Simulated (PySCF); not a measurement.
Run report: C$_{7}$H$_{14}$N$_{2}$, NMR shielding calculation

C$_{7}$H$_{14}$N$_{2}$, computed with GIAO PBE0/pcSseg-1 NMR shielding, non-relativistic, IEF-PCM tetrahydrofuran (PySCF 2.14.0).

The geometry comes from this level: GFN2-xTB. Figures and captions count atoms from 1; the log counts them from 0 in places.

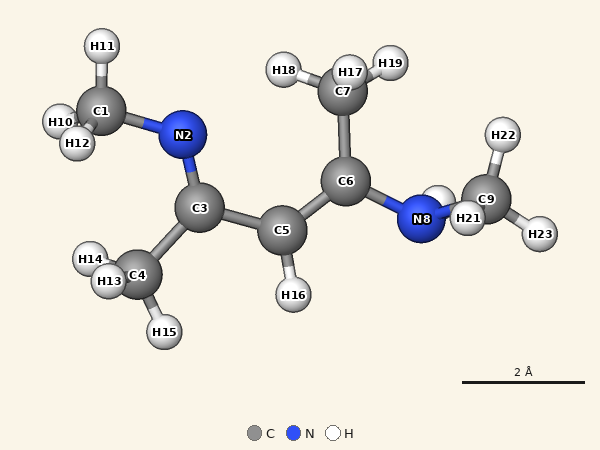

Figure 1. The input geometry (ball-and-stick view, seen on its broad side; atoms are numbered from 1 in the order of the input). Bond lengths as drawn: C–C 1.34 to 1.51 Å, C–H 1.08 to 1.10 Å, C–N 1.27 to 1.45 Å and H–N 1.02 Å.

Input
```
{"job": {"kind": "nmr", "xc": "PBE0", "basis": "pcSseg-1", "solvent": "tetrahydrofuran", "pop": false}, "charge": 0, "multiplicity": 1}
C     -3.076024     0.685827    -0.591582
N     -1.649216     0.659831    -0.465434
C     -1.082862    -0.045362     0.430750
C     -1.837289    -0.887165     1.431356
C      0.364673    -0.066889     0.536771
C      1.252438     0.450078    -0.323488
C      0.893442     1.183657    -1.575650
N      2.634227     0.274451    -0.003230
C      3.376579     1.520483     0.097593
H     -3.489500    -0.307188    -0.800193
H     -3.323524     1.351106    -1.419005
H     -3.559205     1.059310     0.317620
H     -2.500891    -0.253230     2.020598
H     -2.459427    -1.612977     0.906449
H     -1.166225    -1.416136     2.100770
H      0.767541    -0.579027     1.399306
H      0.699637     2.232138    -1.353556
H     -0.026341     0.773741    -1.983348
H      1.698085     1.122418    -2.307718
H      3.072308    -0.324601    -0.699264
H      2.903942     2.136359     0.862033
H      3.424301     2.099215    -0.835007
H      4.392803     1.290170     0.415311
```

The first line tells a small driver script what to run in PySCF; the rest is the geometry in Å.

Launch command:
```bash
OMP_NUM_THREADS=1 python <driver script> task.json out
```

The program's output
```
coarse grid: 18408 points
cycle   1  E = -384.0054678763  dE =  1.055e+00  |g| = 5.117e-01  |ddm| = 4.248e+00
cycle   2  E = -383.9876377946  dE =  1.783e-02  |g| = 6.068e-01  |ddm| = 1.143e+00
cycle   3  E = -384.0676394067  dE = -8.000e-02  |g| = 1.457e-01  |ddm| = 6.386e-01
cycle   4  E = -384.0720923977  dE = -4.453e-03  |g| = 4.018e-02  |ddm| = 1.418e-01
cycle   5  E = -384.0724486968  dE = -3.563e-04  |g| = 8.001e-03  |ddm| = 4.484e-02
cycle   6  E = -384.0724591338  dE = -1.044e-05  |g| = 3.798e-03  |ddm| = 1.007e-02
cycle   7  E = -384.0724622730  dE = -3.139e-06  |g| = 7.633e-04  |ddm| = 3.571e-03
final grid: 175648 points
cycle   8  E = -384.1229789323  dE = -6.456e-05  |g| = 9.515e-03  |ddm| = 5.658e-02
cycle   9  E = -384.1229763376  dE =  2.595e-06  |g| = 1.022e-02  |ddm| = 1.904e-02
cycle  10  E = -384.1230016532  dE = -2.532e-05  |g| = 1.567e-03  |ddm| = 9.270e-03
cycle  11  E = -384.1230022458  dE = -5.926e-07  |g| = 2.555e-04  |ddm| = 1.517e-03
cycle  12  E = -384.1230022596  dE = -1.379e-08  |g| = 9.703e-05  |ddm| = 2.876e-04
cycle  13  E = -384.1230022614  dE = -1.838e-09  |g| = 3.413e-05  |ddm| = 1.218e-04
cycle  14  E = -384.1230022617  dE = -2.235e-10  |g| = 1.132e-05  |ddm| = 3.576e-05
```

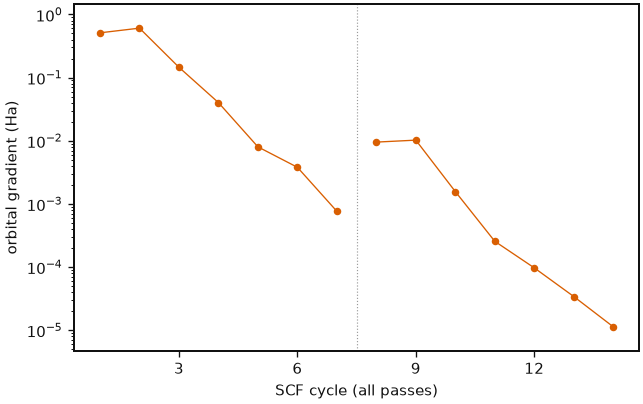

Figure 2. Convergence of the self-consistent field: orbital gradient against the SCF cycle. The dotted line marks the change from a coarse to the final integration grid. The first 7 cycles use a coarse grid, the final grid takes over at cycle 8, and the field converges after 14 cycles in all.

```
converged SCF energy = -384.1230022617

GIAO shielding tensors (ppm)
atom      isotropic    diamagn.    paramagn.     s11        s22        s33       span
  0 C      146.423     246.748    -100.325    129.350    135.201    174.718     45.368
  1 N      -99.848     332.864    -432.712   -491.828    -80.417    272.702    764.531
  2 C       10.721     257.200    -246.478    -96.232      1.872    126.524    222.755
  3 C      165.148     252.036     -86.888    152.938    158.497    184.008     31.069
  4 C       54.519     256.093    -201.575    -40.777     85.963    118.371    159.148
  5 C       18.197     260.233    -242.036    -90.104     17.301    127.395    217.499
  6 C      162.748     250.700     -87.952    143.514    163.791    180.938     37.424
  7 N      192.945     323.378    -130.433    146.915    186.102    245.817     98.902
  8 C      149.538     243.410     -93.872    129.083    135.335    184.197     55.114
  9 H       28.515      29.201      -0.686     24.838     27.336     33.372      8.534
 10 H       27.398      28.995      -1.597     23.285     27.728     31.182      7.897
 11 H       28.466      28.777      -0.311     24.773     27.398     33.228      8.455
 12 H       29.614      29.745      -0.130     25.599     28.397     34.848      9.249
 13 H       29.641      30.346      -0.704     25.628     28.521     34.776      9.148
 14 H       29.707      31.710      -2.003     25.465     29.753     33.904      8.439
 15 H       25.123      35.813     -10.691     21.954     22.565     30.849      8.895
 16 H       29.684      31.639      -1.956     26.379     27.692     34.980      8.602
 17 H       27.846      33.432      -5.586     22.213     28.131     33.194     10.981
 18 H       30.075      31.410      -1.335     25.562     29.831     34.833      9.270
 19 H       30.080      34.059      -3.979     22.683     28.855     38.703     16.020
 20 H       29.599      29.215       0.384     25.900     27.811     35.086      9.185
 21 H       28.722      27.995       0.727     24.034     27.878     34.253     10.219
 22 H       28.774      26.557       2.217     24.436     26.620     35.266     10.830
```

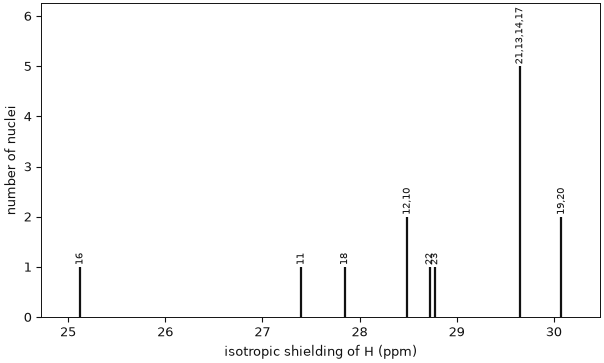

Figure 3. Isotropic shieldings of the hydrogen nuclei in this fixed geometry, labelled by atom number; shielding grows to the right, so chemical shift grows to the left. The least shielded is H16 (25.1 ppm), the most shielded H20 (30.1 ppm).

Summary

```csv
quantity,value
outcome,converged
total energy,−384.123002 hartree
HOMO,−6.57 eV
LUMO,−0.88 eV
dipole moment,0.57 D
"isotropic shielding, C",10.7 to 165.1 ppm
"isotropic shielding, N",−99.8 to 192.9 ppm
"isotropic shielding, H",25.1 to 30.1 ppm
hardware,"1 CPU thread, shared host"
wall time,40 s
peak memory,1.2 GiB
```

Hardware used: one thread of Arm Neoverse V1. The machine was shared with other jobs.
